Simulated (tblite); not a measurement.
**C₄H₅F₃O: molecular dynamics (part 1 of 2)**

System: C₄H₅F₃O, SMILES FC(F)[C@@H]1OC[C@H]1F.
Method: GFN2-xTB Langevin dynamics, gas phase (tblite 0.8.0).

It belongs to a series of runs on one base structure; here: constitutional isomer.

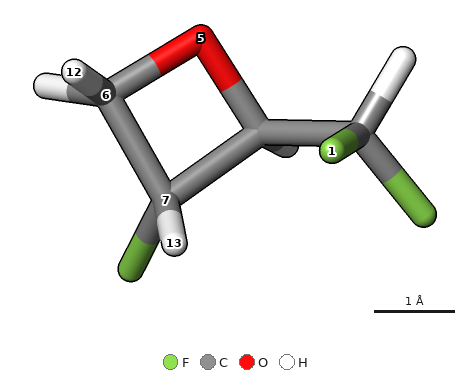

The input geometry (stick view, seen at a tilt; atoms are numbered from 1 in the order of the input).

Input file:
```
{"job": {"kind": "md", "xc": "GFN2-xTB", "basis": "xTB", "temperature": 200, "steps": 2000, "every": 50}, "charge": 0, "multiplicity": 1}
F      1.749480    -0.872164     0.883689
C      1.686919    -0.076553    -0.208882
F      2.195933    -0.796686    -1.232644
C      0.249294     0.344625    -0.508945
O     -0.230599     1.311540     0.420526
C     -1.360004     0.504657     0.782903
C     -0.868984    -0.631755    -0.117580
F     -1.712036    -0.968272    -1.133723
H      2.333371     0.796030    -0.033046
H      0.193525     0.694369    -1.547070
H     -2.298388     0.953359     0.450006
H     -1.388509     0.295776     1.852957
H     -0.554391    -1.554438     0.374081
```

The first line tells a small driver script what to run in tblite; the rest is the geometry in Å.

Hardware: 1 CPU thread, shared host.

Run as:
```bash
OMP_NUM_THREADS=1 python <driver script> task.json out
```

What the program printed:
```
t/fs     T/K      E/eV
    0.0   166.7   -798.70609
   25.0    89.9   -798.56236
   50.0    64.8   -798.45976
   75.0   225.1   -798.57379
  100.0   188.1   -798.46237
  125.0   197.2   -798.35824
  150.0   190.4   -798.28998
  175.0   264.2   -798.29393
  200.0   230.9   -798.21728
  225.0   266.5   -798.34722
  250.0   303.9   -798.26716
  275.0   309.9   -798.35648
  300.0   177.3   -798.07201
  325.0   287.5   -798.38879
  350.0   264.0   -798.19264
  375.0   198.2   -798.28433
  400.0   235.8   -798.45611
  425.0   188.6   -798.30999
  450.0   332.5   -798.41661
  475.0   256.0   -798.34109
  500.0   220.4   -798.34364
  525.0   175.7   -798.30963
  550.0   178.7   -798.42972
  575.0   207.0   -798.41091
  600.0   171.5   -798.26432
  625.0   224.2   -798.23931
  650.0   224.5   -798.29554
  675.0   315.1   -798.24335
  700.0   318.8   -798.12331
  725.0   286.7   -798.13445
  750.0   254.9   -798.23487
  775.0   348.2   -798.29787
  800.0   250.6   -798.34128
  825.0   311.9   -798.39955
  850.0   192.7   -798.25193
  875.0   223.1   -798.28149
  900.0   155.5   -798.31304
  925.0   163.3   -798.38564
  950.0   219.1   -798.27009
  975.0   288.0   -798.37962
 1000.0   272.9   -798.43127
```

Trajectory as extended XYZ (Å, eV, eV/Å), 35 of the 41 frames kept, from step=0 to step=40:
```
13
Properties=species:S:1:pos:R:3:forces:R:3 step=0 time_fs=0.0 energy=-798.70609 temperature=166.7
F     1.7495   -0.8722    0.8837   -0.0057   0.0034   0.0002
C     1.6869   -0.0766   -0.2089    0.0058  -0.0009  -0.0003
F     2.1959   -0.7967   -1.2326   -0.0064   0.0001  -0.0036
C     0.2493    0.3446   -0.5089    0.0040   0.0020   0.0041
O    -0.2306    1.3115    0.4205    0.0068   0.0000   0.0059
C    -1.3600    0.5047    0.7829    0.0037   0.0055  -0.0031
C    -0.8690   -0.6318   -0.1176   -0.0017   0.0012   0.0022
F    -1.7120   -0.9683   -1.1337    0.0002  -0.0046   0.0003
H     2.3334    0.7960   -0.0330   -0.0035   0.0033   0.0029
H     0.1935    0.6944   -1.5471   -0.0022  -0.0035   0.0019
H    -2.2984    0.9534    0.4500   -0.0002  -0.0054   0.0017
H    -1.3885    0.2958    1.8530    0.0015   0.0018  -0.0086
H    -0.5544   -1.5544    0.3741   -0.0026  -0.0029  -0.0035
13
Properties=species:S:1:pos:R:3:forces:R:3 step=1 time_fs=25.0 energy=-798.56236 temperature=89.9
F     1.7642   -0.8471    0.8693   -0.0893  -0.1602   0.3502
C     1.7003   -0.0314   -0.1992    0.0412  -0.7926  -0.3276
F     2.1954   -0.7968   -1.2299    0.0128   0.7351   0.3990
C     0.2537    0.3577   -0.5148    0.3777   0.4119   0.4628
O    -0.2085    1.2980    0.4700    0.0795  -0.1530  -0.5066
C    -1.3635    0.5098    0.7459   -0.4963   0.1944  -0.0203
C    -0.8589   -0.6245   -0.1349   -0.8951   0.0177  -0.9652
F    -1.7615   -1.0328   -1.1359    1.0823   0.4122   0.7772
H     2.3411    0.8351    0.0511   -0.1061  -0.1574  -0.5159
H     0.2379    0.7520   -1.5258   -0.2075   0.1179  -0.2955
H    -2.2917    1.0271    0.4370    0.3619  -0.3583  -0.0985
H    -1.4303    0.2355    1.7807   -0.0839   0.0178   0.7222
H    -0.5086   -1.5077    0.3848   -0.0771  -0.2855   0.0180
13
Properties=species:S:1:pos:R:3:forces:R:3 step=2 time_fs=50.0 energy=-798.45976 temperature=64.8
F     1.7542   -0.8199    0.9173    0.0195   0.0132  -0.5655
C     1.7037   -0.0341   -0.2015   -0.2620  -1.1858  -0.0902
F     2.1848   -0.7995   -1.2636   -0.0740   0.8757   1.2069
C     0.2569    0.3478   -0.5343    0.3153   1.6293   0.8060
O    -0.2419    1.3053    0.4718    0.6972  -0.7373  -0.8121
C    -1.3796    0.4974    0.7459   -0.9600   0.3351   0.5322
C    -0.8546   -0.6297   -0.1405   -0.4805   0.5983  -0.6574
F    -1.7086   -1.0520   -1.1339    0.5053   0.1007   0.4064
H     2.3253    0.8331    0.0563    0.1178  -0.0318  -0.5886
H     0.3112    0.8279   -1.5280   -0.4960  -0.3886   0.1775
H    -2.2921    1.0304    0.3633    0.5321  -0.6771   0.2792
H    -1.5031    0.2561    1.8354    0.1366   0.2408  -0.8588
H    -0.4511   -1.4623    0.3993   -0.0513  -0.7726   0.1644
13
Properties=species:S:1:pos:R:3:forces:R:3 step=4 time_fs=100.0 energy=-798.46237 temperature=188.1
F     1.7402   -0.8278    0.9158   -0.0183  -0.3731   0.2516
C     1.6829   -0.0950   -0.2222    0.5067   0.7001   1.0528
F     2.1098   -0.8744   -1.2043    0.1609  -0.5690  -0.6999
C     0.2502    0.3525   -0.4626    0.6799  -0.3935  -0.5782
O    -0.2447    1.3376    0.3858    0.0876   0.9021   0.8614
C    -1.4414    0.5935    0.6588    0.8497   0.3070   0.2517
C    -0.8625   -0.5995   -0.0644    0.3174  -1.3819   0.8609
F    -1.5380   -1.0407   -1.1310   -0.8568  -0.4261  -0.6965
H     2.4494    0.6999   -0.0646   -0.5374   0.0970  -0.2585
H     0.1644    0.6445   -1.5132    0.0120   0.0178  -0.2686
H    -2.2422    1.0606    0.1755   -1.4471   0.5567  -1.0696
H    -1.6850    0.5669    1.6982    0.1671  -0.3965   0.8424
H    -0.6386   -1.5115    0.5706    0.0784   0.9595  -0.5495
13
Properties=species:S:1:pos:R:3:forces:R:3 step=5 time_fs=125.0 energy=-798.35824 temperature=197.2
F     1.8741   -0.8176    1.0259   -0.6424  -0.1834  -0.8236
C     1.6714   -0.1380   -0.1582    1.1217   1.1103   1.0967
F     2.0381   -0.8859   -1.1918    0.3959  -0.7968  -0.1918
C     0.2730    0.3598   -0.4221    0.1190  -0.8408  -1.9416
O    -0.2020    1.3728    0.3854   -0.9331  -0.0472   0.8927
C    -1.4603    0.6704    0.5605   -0.4237   0.8322  -0.0309
C    -0.9037   -0.5891   -0.1330   -0.6324   1.2387  -0.4998
F    -1.5958   -1.1185   -1.1986    0.1459   0.6627   0.0301
H     2.3967    0.7065   -0.0511   -0.3163  -0.0728  -0.3318
H     0.2575    0.6832   -1.5168    0.1122  -0.3672   0.8265
H    -2.2652    1.2342    0.0720    0.1276  -0.3284  -0.4964
H    -1.7813    0.6218    1.5931    0.3204  -0.3730   0.4310
H    -0.7651   -1.4261    0.4914    0.6053  -0.8344   1.0390
13
Properties=species:S:1:pos:R:3:forces:R:3 step=6 time_fs=150.0 energy=-798.28998 temperature=190.4
F     1.9131   -0.7748    0.9764   -0.4053   0.5107  -0.2384
C     1.7567   -0.0570   -0.1887   -0.5935  -1.5590   0.4954
F     2.0783   -0.9845   -1.1357    0.3019   0.6128  -0.0757
C     0.2930    0.3444   -0.4691    0.0965   1.2728  -0.7884
O    -0.2446    1.3097    0.4355    0.1990   0.6372  -0.0671
C    -1.5294    0.6743    0.5039   -0.1677   0.8878  -0.6707
C    -0.8940   -0.5693   -0.1213   -1.2110   0.3597  -1.4654
F    -1.6681   -1.0788   -1.1504    0.5985   0.1527   0.0643
H     2.4846    0.7580   -0.1173   -0.1387   0.0799  -0.3977
H     0.3141    0.8143   -1.5367   -0.2306  -1.0065   1.2832
H    -2.3429    1.2261   -0.1098    1.3497  -0.9409   0.3917
H    -1.8854    0.6787    1.5133   -0.1413  -0.4088   0.6623
H    -0.6823   -1.4016    0.5020    0.3426  -0.5985   0.8064
13
Properties=species:S:1:pos:R:3:forces:R:3 step=7 time_fs=175.0 energy=-798.29393 temperature=264.2
F     1.7837   -0.7128    0.9167    0.2250  -0.0522   0.2285
C     1.6846   -0.0877   -0.2682    0.2128  -0.8774  -0.2742
F     2.1530   -1.0158   -1.1958   -0.6608   0.9758   0.5995
C     0.2563    0.3527   -0.4841   -0.1007   1.4030  -0.4997
O    -0.1967    1.3445    0.5086    0.0034  -1.2726  -0.8872
C    -1.4580    0.6427    0.5837   -0.4108   1.0816   0.2499
C    -0.8703   -0.5840   -0.0524   -0.3196  -1.4973  -1.4213
F    -1.6499   -1.0903   -1.1289    0.8093   0.3661   1.1380
H     2.3230    0.7864   -0.2876    0.5750   0.2267   0.0576
H     0.1967    0.8767   -1.4934   -0.2257  -1.0094   0.7603
H    -2.2359    1.1507   -0.0350    0.5472  -0.4055  -0.0438
H    -1.8521    0.6412    1.5807    0.0130  -0.3367   0.7137
H    -0.5180   -1.4993    0.5498   -0.6682   1.3980  -0.6213
13
Properties=species:S:1:pos:R:3:forces:R:3 step=8 time_fs=200.0 energy=-798.21728 temperature=230.9
F     1.6742   -0.6439    0.9313    0.6716  -0.3745   0.3215
C     1.6738   -0.0798   -0.2803   -0.2941  -0.7147  -0.6595
F     2.0981   -1.0011   -1.2006    0.1566   0.3076   0.5384
C     0.2621    0.3318   -0.5766   -0.4669   0.6577   1.3641
O    -0.0988    1.2827    0.4500   -0.7755   0.1368  -0.0875
C    -1.3665    0.6095    0.6970    0.4947   1.1636   2.2849
C    -0.8960   -0.5508   -0.0776    1.1001  -2.9529  -1.0588
F    -1.6332   -1.1079   -1.1140    0.0404   0.3882   0.8894
H     2.2982    0.8082   -0.3005    0.5671   0.0587   0.0943
H     0.2347    0.8216   -1.5318   -0.4742  -0.1592  -0.7750
H    -2.1964    1.2183    0.3904   -0.3950   0.0804  -0.6563
H    -1.4927    0.4532    1.8085    0.1243  -0.0608  -0.9080
H    -0.5133   -1.4428    0.6058   -0.7492   1.4692  -1.3475
13
Properties=species:S:1:pos:R:3:forces:R:3 step=9 time_fs=225.0 energy=-798.34722 temperature=266.5
F     1.6717   -0.6597    0.9593    0.2890   0.9974  -0.9085
C     1.6828   -0.0419   -0.2965   -0.8531  -0.6546   0.6152
F     2.0727   -1.0232   -1.1084    0.3356  -0.1252  -0.5522
C     0.2429    0.4082   -0.5999    0.8346  -1.1738   2.4303
O    -0.1152    1.3376    0.4302   -0.4431  -0.6363  -0.2809
C    -1.2908    0.5708    0.7213    0.3381  -0.9004   1.3598
C    -0.8210   -0.6214   -0.1547   -0.6472   0.7670  -0.4155
F    -1.6830   -1.1025   -1.1401    0.4588   0.7430   0.5901
H     2.3544    0.8186   -0.3472    0.3120  -0.1778   0.3571
H     0.0674    0.7995   -1.5376   -0.0307   0.7302  -2.1676
H    -2.1367    1.0891    0.3570   -1.1067   0.3536  -0.5152
H    -1.4303    0.3699    1.8176    0.2790   0.1056  -0.8285
H    -0.4711   -1.5143    0.3439    0.2336  -0.0286   0.3158
13
Properties=species:S:1:pos:R:3:forces:R:3 step=11 time_fs=275.0 energy=-798.35648 temperature=309.9
F     1.8576   -0.6842    1.0235   -0.2731  -0.2480   0.8187
C     1.7107   -0.1119   -0.1610    0.1460   0.5349  -1.0209
F     2.0193   -1.0626   -1.0769   -0.0414  -0.4492  -0.2031
C     0.2804    0.3563   -0.5106    0.2118  -0.2535  -1.5462
O    -0.3183    1.3991    0.2271    0.8532  -0.2342   0.2122
C    -1.3129    0.5346    0.7428   -1.1821  -0.6173  -0.8913
C    -0.8394   -0.6551   -0.1734    0.8247   0.0528   1.9325
F    -1.6805   -0.9323   -1.2094    0.3114  -0.1238   0.4715
H     2.5138    0.6339   -0.2875   -0.3188   0.3861   0.2314
H     0.2919    0.5872   -1.6156    0.1381  -0.0725   0.7404
H    -2.3001    0.8459    0.3415    0.1809   0.0569   0.8091
H    -1.2410    0.4250    1.8351   -0.2403  -0.1012  -0.4558
H    -0.5067   -1.5999    0.3946   -0.6103   1.0691  -1.0987
13
Properties=species:S:1:pos:R:3:forces:R:3 step=12 time_fs=300.0 energy=-798.07201 temperature=177.3
F     1.9014   -0.6682    1.0543   -0.7450   0.9287  -0.9682
C     1.6904   -0.0726   -0.1858   -0.2018  -1.7130  -0.2602
F     2.0446   -1.0653   -1.0552    0.0700   0.0753  -0.0235
C     0.2361    0.3212   -0.5609    0.4767  -0.2182  -0.5709
O    -0.2425    1.3562    0.2777   -0.1260   0.1815  -0.2814
C    -1.3147    0.5458    0.7498    0.5016  -0.6034   0.7116
C    -0.9500   -0.5898   -0.1767    1.4942  -2.5309   1.0452
F    -1.6890   -0.9560   -1.2673   -0.0954   0.2790   0.6595
H     2.4198    0.7139   -0.3251    0.1001   0.5603   0.2324
H     0.1765    0.5355   -1.6937    0.3931  -0.0063   1.4463
H    -2.2712    0.9682    0.5820   -0.8962   0.5723   0.2701
H    -1.0764    0.1771    1.7785   -0.6812   0.7492  -0.3790
H    -0.7232   -1.5784    0.4904   -0.2901   1.7256  -1.8818
13
Properties=species:S:1:pos:R:3:forces:R:3 step=13 time_fs=325.0 energy=-798.38879 temperature=287.5
F     1.7916   -0.5507    1.0418    0.3231  -0.5352   0.1049
C     1.6939   -0.1025   -0.2111    0.8048  -0.5477  -0.8475
F     2.1224   -1.0978   -1.1217   -0.5222   1.0177   1.3306
C     0.2930    0.3140   -0.5016   -0.7132   0.4237  -2.3191
O    -0.2095    1.2964    0.3562   -0.5498   0.4576   0.8609
C    -1.4010    0.5225    0.6994    2.2082  -1.0558   0.1070
C    -0.8332   -0.6316   -0.1798   -1.6389  -0.7671   0.2192
F    -1.7319   -0.9438   -1.2248    1.2019   0.0840   0.9033
H     2.3451    0.7657   -0.3382    0.4189  -0.0045   0.0512
H     0.2694    0.6786   -1.5780   -0.0247  -0.3796   0.7185
H    -2.2731    0.9317    0.2716   -0.9984   0.5783  -0.1339
H    -1.4289    0.2881    1.7774   -0.2348   0.3150  -0.4576
H    -0.5567   -1.5632    0.3627   -0.2749   0.4137  -0.5374
13
Properties=species:S:1:pos:R:3:forces:R:3 step=14 time_fs=350.0 energy=-798.19264 temperature=264.0
F     1.7195   -0.5654    0.9744    0.3019   0.4714  -0.1493
C     1.7157   -0.0044   -0.2677   -0.4221  -0.8382  -0.0838
F     2.1690   -1.0355   -1.0672   -0.1303   1.1260   0.2239
C     0.2493    0.3636   -0.5902    0.3013  -0.4982   0.7669
O    -0.2140    1.2517    0.3988   -0.5088   0.5915   0.8047
C    -1.3761    0.4577    0.7495    0.6138  -0.0906  -3.4676
C    -0.8032   -0.7036   -0.1714   -2.3234   4.3572  -2.0919
F    -1.7236   -0.9772   -1.1882    0.7746  -0.2337   0.6366
H     2.3592    0.9088   -0.3005   -0.0838  -0.8232   0.0223
H     0.1629    0.8468   -1.5472   -0.0831  -0.2694  -0.7833
H    -2.2921    0.8932    0.2372    0.8117  -0.4649   0.8808
H    -1.4398    0.2842    1.7663   -0.3319  -0.2551   1.8075
H    -0.4477   -1.5436    0.2382    1.0801  -3.0730   1.4332
13
Properties=species:S:1:pos:R:3:forces:R:3 step=15 time_fs=375.0 energy=-798.28433 temperature=198.2
F     1.7103   -0.6096    1.0213    0.1771   0.5313  -1.0574
C     1.6881   -0.0388   -0.2435   -0.1707   0.5699   0.6132
F     2.2181   -0.9497   -1.0819   -0.2445   0.1757   0.1099
C     0.2351    0.3660   -0.5772    0.3158   0.0501   1.9245
O    -0.2589    1.2998    0.4645    0.3005  -1.5855  -1.2759
C    -1.3448    0.4023    0.7259   -1.3588   0.9866  -0.0943
C    -0.8810   -0.6705   -0.2421    1.1365   1.3330  -0.1256
F    -1.6757   -1.0114   -1.2572   -0.5565  -0.1455  -0.6733
H     2.3087    0.9067   -0.2744   -0.2054  -0.9114   0.3463
H     0.1859    0.8863   -1.4914   -0.0835   0.1997  -1.4032
H    -2.3394    0.9301    0.4890    1.2180  -0.9740   0.5422
H    -1.2170   -0.0077    1.7040   -0.6415   0.2290   1.0446
H    -0.5113   -1.5606    0.2416    0.1128  -0.4588   0.0488
13
Properties=species:S:1:pos:R:3:forces:R:3 step=16 time_fs=400.0 energy=-798.45611 temperature=235.8
F     1.7681   -0.6607    1.0368    0.0714  -0.2449   0.0458
C     1.7167   -0.0661   -0.1686   -1.0465   1.8764   0.4500
F     2.1678   -0.8844   -1.0868    0.6596  -1.0583  -0.7504
C     0.2639    0.3327   -0.5389   -0.1766   0.7927   0.2220
O    -0.3416    1.2844    0.3802    0.8701  -0.5061  -0.1273
C    -1.3912    0.3800    0.7583   -0.9382   0.4339  -1.8492
C    -0.8457   -0.6619   -0.2417    0.6268  -1.7156   1.7487
F    -1.6366   -0.9459   -1.2864   -0.4487  -0.0682  -0.4386
H     2.3465    0.8558   -0.1419   -0.0986  -0.4021   0.1092
H     0.2636    0.6909   -1.5919    0.0134  -0.0627   0.4987
H    -2.3538    0.7917    0.3155    0.6492  -0.4160   0.9593
H    -1.4449    0.1286    1.8173    0.0672   0.1176  -0.2232
H    -0.5343   -1.6699    0.2260   -0.2493   1.2533  -0.6450
13
Properties=species:S:1:pos:R:3:forces:R:3 step=18 time_fs=450.0 energy=-798.41661 temperature=332.5
F     1.7342   -0.7813    0.9986   -0.3241  -1.1397   1.1671
C     1.6872   -0.0558   -0.0970   -0.3588   0.0037  -1.1172
F     2.3184   -0.8248   -1.0704   -0.6141   0.9425   0.6475
C     0.2290    0.3215   -0.5023    1.2186  -1.4952  -1.4035
O    -0.3338    1.3398    0.2394   -0.7445   1.0098   0.4294
C    -1.4793    0.5483    0.5876    0.7691  -0.5310   1.4627
C    -0.8937   -0.6598   -0.1304    0.0469   0.6861  -0.0962
F    -1.6090   -1.0527   -1.2001   -0.4295  -0.3861  -0.5908
H     2.2478    0.8287    0.1690    0.5279   0.6793  -0.5789
H     0.2292    0.5194   -1.6086    0.0801  -0.0385   0.6080
H    -2.4506    0.8248    0.2556   -0.5408   0.7464  -0.5863
H    -1.5042    0.4121    1.6823   -0.1048   0.0957  -0.1748
H    -0.7234   -1.5157    0.4903    0.4738  -0.5730   0.2331
13
Properties=species:S:1:pos:R:3:forces:R:3 step=19 time_fs=475.0 energy=-798.34109 temperature=256.0
F     1.6870   -0.8443    1.0732   -0.1286  -0.1870  -0.8519
C     1.6915   -0.0892   -0.0713   -0.9762  -0.1803  -0.1855
F     2.3983   -0.7270   -1.0523   -0.3114   0.2947   0.8979
C     0.2152    0.2355   -0.5802    1.9006   0.1402   0.9188
O    -0.2488    1.3388    0.1826   -0.5017   0.0391  -0.0566
C    -1.4783    0.6774    0.4957    0.2177  -0.5702  -1.4883
C    -0.9509   -0.6693   -0.1088   -0.1579   3.0986  -1.4634
F    -1.6666   -1.1242   -1.1559   -0.4325  -0.4863  -0.1631
H     2.1674    0.8403    0.2610    0.2130   0.1777  -0.5308
H     0.2908    0.5549   -1.6314   -0.1801  -0.6704   0.0594
H    -2.3561    1.0997   -0.0026    0.1983  -0.0343  -0.3425
H    -1.6544    0.6875    1.5160   -0.2872  -0.1275   2.0972
H    -0.7419   -1.4184    0.5751    0.4460  -1.4943   1.1087
13
Properties=species:S:1:pos:R:3:forces:R:3 step=20 time_fs=500.0 energy=-798.34364 temperature=220.4
F     1.7045   -0.9337    1.0086    0.3624   0.5516  -0.2196
C     1.7236   -0.0772   -0.0803   -1.7085  -0.9235   1.4729
F     2.3986   -0.7131   -1.0082    0.7740  -0.2803  -0.7772
C     0.2700    0.1617   -0.5167    0.0408   2.0573   0.0682
O    -0.2086    1.3927    0.1243   -1.0470  -1.6132   0.4848
C    -1.4938    0.7468    0.4765    0.5084   0.0744  -2.2928
C    -0.9822   -0.6147   -0.0840    0.2567  -0.1345   0.2239
F    -1.7420   -1.1376   -1.1172    0.5500   0.3324   0.6224
H     2.1561    0.8881    0.1982    0.3051  -0.1034   0.0706
H     0.3694    0.3974   -1.5669   -0.3603  -0.2916  -0.7453
H    -2.3051    1.1959   -0.1654    0.6533  -0.4924   0.5060
H    -1.7867    0.7808    1.4928    0.1216   0.1436   0.9801
H    -0.7433   -1.4502    0.6248   -0.4567   0.6798  -0.3939
```

Cost: the tblite run behind this (13 atoms in its input) took 30 s on one thread (processor not recorded).
